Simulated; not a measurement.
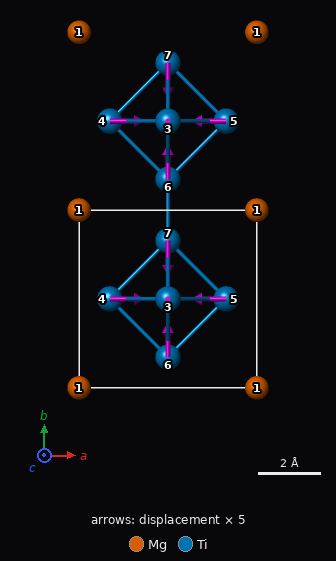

This is a relaxation of a crystal of MgTi6 (a generated structure, set up in Pm-3m). The starting structure is drawn; purple arrows show the displacements (the part carried along by the change of the cell is left out), magnified 5 times.

A ball-and-stick model of the cell of the calculation, repeated 1 × 2 × 1 with one cell outlined, seen along the c axis.

These are results of DFT PBE, scalar-relativistic, plane waves, PAW, not measurements.

Input file:
```yaml
crystal:
  lattice:
    - [5.7985009396, 0.0, 0.0]
    - [0.0, 5.7985009396, 0.0]
    - [0.0, 0.0, 5.7985009396]
  atoms:
    - { symbol: Mg, position: [0.0, 0.0, 0.0] }
    - { symbol: Ti, position: [0.5, 0.5, 0.17264267] }
    - { symbol: Ti, position: [0.5, 0.5, 0.82735733] }
    - { symbol: Ti, position: [0.17264267, 0.5, 0.5] }
    - { symbol: Ti, position: [0.82735733, 0.5, 0.5] }
    - { symbol: Ti, position: [0.5, 0.17264267, 0.5] }
    - { symbol: Ti, position: [0.5, 0.82735733, 0.5] }
basis:
  ecutwfc: 420
kpoints:
  mp_grid: { grid: [8, 8, 8] }
hamiltonian:
  xc: pbe
scf:
  occupations: { method: gaussian, width: 0.1 }
output:
  forces: true
  stress: true
  eigenvalues: true
relax:
  adjacent_minimum: "off"
  f_tol: 0.01
  max_steps: 80
  cell: { stress_tol: 0.05 }
```

Launched with:
```bash
dft run input.yaml --threads 1 --pin off --max-ram 2048MiB --backend cpu --events-out ev --progress --plain --runs-dir out
```

**What did the optimiser do to the structure, and how much energy did it gain?**

After 12 accepted moves (16 points after the start) the energy has fallen by 0.546 eV per cell of the calculation. The largest force component goes from 0.071 to 0.0005 eV/Å. The pressure goes from 0.06 to 0.01 GPa. The line search rejected the trial steps at points 4, 11 of the run, counted from 0. The SCF was repeated twice at an unchanged geometry on a basis and grid sized afresh for the cell, which shifted the energy by 14.1 meV per cell of the calculation at most. The largest moves relative to the cell, 0.23 Å, are those of Ti2, Ti3, Ti4, Ti5, Ti6 and Ti7. Ti3 goes along −c. Mg stays in place. The volume changes by +24.3 %, with a = b = c 5.799 → 6.235 Å (+7.5 %). Some distances before and after: Ti2–Ti3 2.002 → 2.612 Å, Ti2–Ti4 2.684 → 2.562 Å. The space group stays Pm-3m (No. 221). Cost: 7.7 min on 1 thread of Arm Neoverse V1 (shared host), peak memory 0.65 GiB.
